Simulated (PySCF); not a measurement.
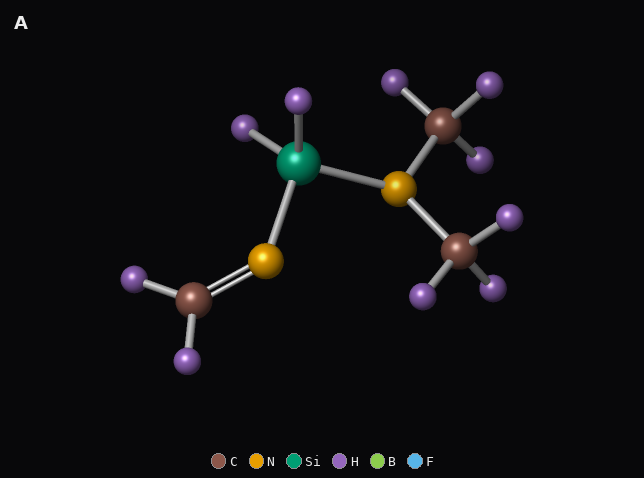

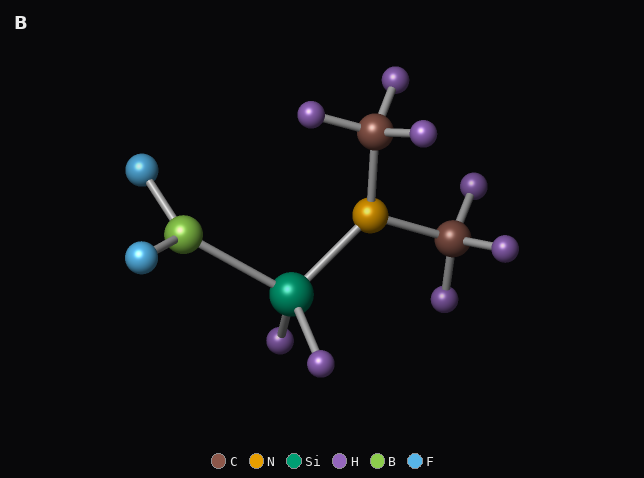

Two related species, optimised with GFN2-xTB; properties computed with PySCF 2.14.0. Both: charge 0, singlet.

Identify both.

A is C3H10N2Si (C=N[SiH2]N(C)C), B is C2H8BF2NSi (CN(C)[SiH2]B(F)F).

Compare them. With CAM-B3LYP/def2-SVPD: dipole moment (D), HOMO–LUMO gap (eV), HOMO energy (Kohn–Sham orbital) (eV), lowest vertical singlet excitation (eV), mean static polarisability (bohr³). With GFN2-xTB: mean Si–H length (Å), mean Si–N length (Å).

| quantity | A | B |
| --- | --- | --- |
| dipole moment (D) | 0.80 | 1.90 |
| HOMO–LUMO gap (eV) | 8.01 | 7.57 |
| HOMO energy (Kohn–Sham orbital) (eV) | −7.61 | −7.86 |
| lowest vertical singlet excitation (eV) | 4.07 | 4.43 |
| mean static polarisability (bohr³) | 79.5 | 73.0 |
| mean Si–H length (Å) | 1.470 | 1.478 |
| mean Si–N length (Å) | 1.723 | 1.722 |

Each is one conformer, and no frequency run is at hand to confirm it as a minimum.

The geometry is semi-empirical. Around B, Si such bond lengths and angles can be off by a tenth of an ångström or more and by several degrees, and values that hang on the shape move with them.

Run times: of two timed runs behind this (TDDFT CAM-B3LYP/def2-SVPD; inputs of 15 to 16 atoms), the shorter needed 34 s of wall time and the longer 39 s, on one thread of Arm Neoverse V1. The hosts were shared with other jobs.
